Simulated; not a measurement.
# Simulated STM of Rh(111)-(2x2)-C, fcc site, part 3 of 3

Wanted: filled- and empty-state images of Rh(111)-(2x2)-C, fcc site.

Plane-wave DFT, r2SCAN, built-in PAW (the session's first sound run).

So far, work function, upper face (eV): step 2 (relaxation) 5.65; step 3 (images and spectra) 5.66.

## (5) The same run with other settings

This step: plane-wave DFT, r2SCAN, built-in PAW; Tersoff-Hamann images, but for the change named below.

Another changed input: it repeats the earlier run that gave the images with scf.occupations.method from fermi_dirac to gaussian, scf.occupations.width from 0.05 to 0.01 and hamiltonian.dispersion to d4; its output block differs too.

input.yaml

```yaml
crystal:
  lattice:
    - [5.374011537, 0.0, 0.0]
    - [2.6870057685, 4.6540305113, 0.0]
    - [0.0, 0.0, 25.1742218217]
  atoms:
    - { symbol: Rh, position: [0.0, 0.0, 0.3376469811] }
    - { symbol: Rh, position: [0.0, 0.5, 0.3376469811] }
    - { symbol: Rh, position: [0.5, 0.0, 0.3376469811] }
    - { symbol: Rh, position: [0.5, 0.5, 0.3376469811] }
    - { symbol: Rh, position: [0.1666666667, 0.1666666667, 0.4247968854] }
    - { symbol: Rh, position: [0.1666666667, 0.6666666667, 0.4247968854] }
    - { symbol: Rh, position: [0.6666666667, 0.1666666667, 0.4247968854] }
    - { symbol: Rh, position: [0.6666666667, 0.6666666667, 0.4247968854] }
    - { symbol: Rh, position: [0.3338571638, 0.3338571638, 0.5103314878] }
    - { symbol: Rh, position: [0.3338571638, 0.8322856724, 0.5103314878] }
    - { symbol: Rh, position: [0.8322856724, 0.3338571638, 0.5103314878] }
    - { symbol: Rh, position: [0.8333333333, 0.8333333333, 0.5101967911] }
    - { symbol: Rh, position: [-0.0058698347, -0.0058698347, 0.6011440391] }
    - { symbol: Rh, position: [-0.0058698347, 0.5117396695, 0.6011440391] }
    - { symbol: Rh, position: [0.5117396695, -0.0058698347, 0.6011440391] }
    - { symbol: Rh, position: [0.5, 0.5, 0.595416483] }
    - { symbol: C, position: [0.1666666667, 0.1666666667, 0.6401862232] }
kpoints:
  mp_grid: { grid: [12, 12, 1] }
hamiltonian:
  xc: r2scan
  dispersion: d4
scf:
  occupations: { method: gaussian, width: 0.01 }
  convergence: { dr2_threshold: 1.0e-09 }
  n_extra_bands: 33
efield:
  axis: 3
  dipole_correction: true
  ramp_position: 0.97
  ramp_width: 0.06
output:
  band_densities: [{ e_range: [-0.5, 0] }, { e_range: [0, 0.5] }]
  write_potential: true
  write_density: true
  volumetric_format: npy
```

Launch:

```console
> dft run input.yaml --threads 4 --pin off --max-ram 12288MiB --backend cpu --events-out ev --progress --plain --runs-dir out
```

Numbers of over 12 decimals in the logs are rounded to 6 here.

What it wrote:

```text
[...]
Crystal: 17 atoms, lattice volume = 629.628 Å³
Basis set: ecut = 500 eV, 15931 PW (Γ), exchange–correlation on 160×160×768 points (64 copies of the dense FFT grid, shifted against one another)
Bands: 171, of which v1, the nominal top of the filled ones, is band 138 counted from 1 (137 counted from 0)
Symmetry: 6 space group operations
[...]
k-points: 19 of 144 (time reversal used)
[...]
SCF iter   1: F=—  HF=-102891.495034 eV  |F-HF|=—  |Δ(HF+E_count)|=         —  Δρ=9.78e-3  dr2=7.61e-1  dr2_τ=2.36e-1  ethr=1.77e-3  p=-0.038 e·Å  D=-1.10e-2 V/Å  ΔV_dip=0.28 eV  dr2_dipole=2.00e-1  V_vac-E_F(+/−)=5.51/5.24 eV  ⟨swp⟩=8.4  Hψ=13736  notcnv=0  defer=280
[...]
SCF iter  18: F=-102891.652839 eV  HF=-102891.652839 eV  |F-HF|=3.93e-10  |Δ(HF+E_count)|=  3.64e-10  Δρ=2.24e-7  dr2=7.66e-10  dr2_τ=2.55e-11  ethr=1.00e-12  p=-0.074 e·Å  D=-2.13e-2 V/Å  ΔV_dip=0.54 eV  dr2_dipole=3.88e-11  V_vac-E_F(+/−)=5.66/5.13 eV  ⟨swp⟩=5.4  Hψ=8610  notcnv=0
SCF 1 converged in 18 iterations: F = -102891.652839 eV  dr2 = 7.66e-10
[...]
SCF converged after 18 iterations
[...]
Free energy (F): -102891.652839 eV
[...]
Internal energy: -102891.651789 eV  (E = F + TS)
E sigma→0 (E₀):  -102891.652314 eV
Entropy (-TS):   -0.001050 eV (-0.062 meV/atom)
Fermi energy:    4.408234 eV
Dipole field:    D = -0.021269 V/Å  (p = -0.074007 e·Å, saw-weighted, corrected)
Work function:   Φ+ = 5.6634 eV   Φ− = 5.1279 eV
[...]
--- Band table (eV; the first three rows and the last of 19) ---
  k-point 0: bands = [... 134 lower, 4.8059, 4.8059, 4.9760, 5.0069, 5.0069, 5.1395, 5.1536, 5.2004, ... 29 higher]
  k-point 1: bands = [... 134 lower, 4.6730, 4.7919, 4.8188, 4.8560, 4.9328, 5.0592, 5.0799, 5.1332, ... 29 higher]
  k-point 2: bands = [... 134 lower, 4.5382, 4.5965, 4.7075, 4.7125, 4.7869, 4.7950, 4.8176, 4.9659, ... 29 higher]
  k-point 18: bands = [... 134 lower, 3.9730, 4.0032, 4.1844, 4.2328, 4.4037, 4.4098, 4.4851, 4.5330, ... 29 higher]
--- Band densities, each state counted as filled ---
  window                                       electrons  max residual (eV)  cut levels
  e_range: [-0.5, 0]                           10.777778             2.0e-6           0
  e_range: [0, 0.5]                            13.958333             5.0e-4           0
```

Run time: 2 min. Hardware: 4 threads of AMD EPYC 9R14 (Zen 4), shared host; peak memory 5.2 GiB; 7.7 min of CPU time.

This step gave:

| Item | Value |
| --- | --- |
| energy at zero smearing | -102891.6523 eV |
| work function, upper face | 5.663 eV |
| work function, lower face | 5.128 eV |
| dipole along the normal | -0.07401 e·Å |
| decay constant at -0.5 V | 1.378 Å⁻¹ |
| decay constant at +0.5 V | 1.321 Å⁻¹ |
| step between the vacuum levels | 0.5354 eV |

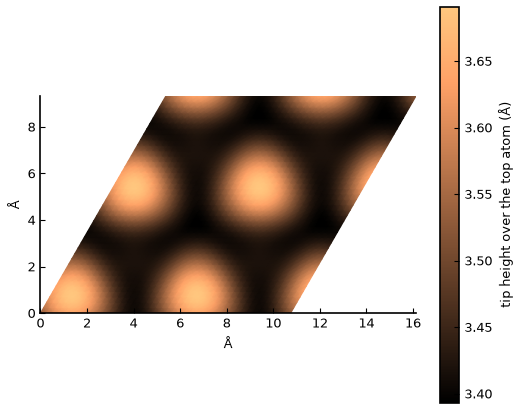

Tip height over the top atom over a1 and a2. Constant current at the density 2.277e-06 e/Å^3, sample bias -0.5 V. The cell is repeated, with its origin at the lower left corner.

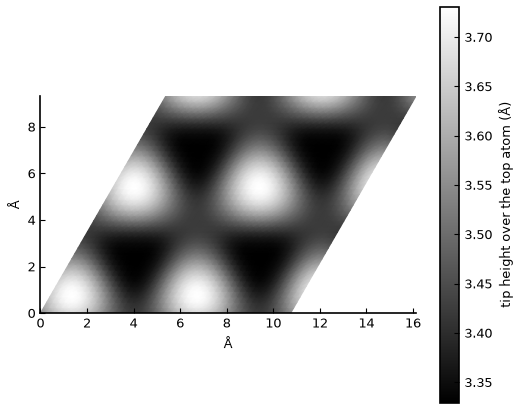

Tip height over the top atom over a1 and a2. Constant current at the density 3.095e-06 e/Å^3, sample bias +0.5 V. The cell is repeated, with its origin at the lower left corner.

| quantity | this run | earlier run | difference |
| --- | --- | --- | --- |
| work function, upper face (eV) | 5.663 | 5.662 | 0.0014 |
| work function, lower face (eV) | 5.128 | 5.142 | -0.014 |
| dipole along the normal (e·Å) | -0.07401 | -0.07185 | -0.0022 |
| decay constant at -0.5 V (Å⁻¹) | 1.378 | 1.376 | 0.0020 |
| corrugation at -0.5 V, setpoint from 3.5 Å (Å) | 0.2999 | 0.3000 | -9.8e-5 |
| decay constant at +0.5 V (Å⁻¹) | 1.321 | 1.322 | -5.6e-4 |
| corrugation at +0.5 V, setpoint from 3.5 Å (Å) | 0.4041 | 0.4058 | -0.0017 |

What moves beyond 0.01 in its unit (for the dipole 0.5 % and 5e-5 e·Å, for corrugations under 0.1 Å a tenth of their size): dipole along the normal (-0.00216 e·Å) and work function, lower face (-0.0142 eV).

## (6) What came out

- work function: 5.66 eV
- filled states, sample bias -0.1 V, setpoint the mean density at 3.5 Å: corrugation 0.17 Å, highest over C
- filled states, sample bias -0.5 V, setpoint the mean density at 3.5 Å: corrugation 0.30 Å, highest over C
- filled states, sample bias -1 V, setpoint the mean density at 3.5 Å: corrugation 0.36 Å, highest over C
- empty states, sample bias +0.1 V, setpoint the mean density at 3.5 Å: corrugation 0.088 Å, highest over Rh
- empty states, sample bias +0.5 V, setpoint the mean density at 3.5 Å: corrugation 0.41 Å, highest over C
- empty states, sample bias +1 V, setpoint the mean density at 3.5 Å: corrugation 0.50 Å, highest over C

In words: The bright spots lie over C in the filled states and over Rh or, by bias and height, over C in the empty states, with corrugations from 0.088 to 0.50 Å. Between 3 and 5 Å the density falls as exp(−2κz) with κ from 1.31 to 1.40 Å⁻¹, so the current drops by a factor of 14 to 16 per ångström. Windows of 0.1 eV or less hold few states of the mesh, so their images are sensitive to sampling. The Tersoff-Hamann model takes an s-wave tip and leaves out forces between tip and sample. The in-plane cell was held at the value typed in, not relaxed. Spin-orbit coupling is left out, which matters for the bands of elements this heavy.

[Logs are printed without paths, hosts, clocks, repeated set-up lines and the standing remarks that a program may print on its own settings, such as how far it seeks lower states.]

[Hosts, paths, dates, database ids (printed as entryN), source tags and the programs' standing remarks are cut or masked in the printed files.]
